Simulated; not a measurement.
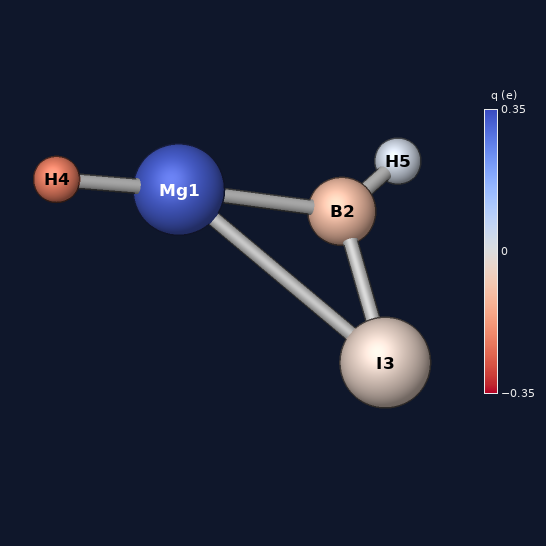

Atoms are coloured by their Mulliken charges. Geometry: moved along internal coordinates away from the minimum. Method: RKS PBE0-D4/def2-TZVPP, core potentials on I.

Give the Mulliken charges atom by atom.

```
atom  value (e)
 Mg1       0.32
  B2      −0.10
  I3      −0.04
  H4      −0.22
  H5       0.03
```

Mulliken values depend strongly on the basis set and can even reverse the polarity of a bond.

The run behind this (5 atoms in its input) needed 4.7 s on 2 threads (processor not recorded). The program was a development build.
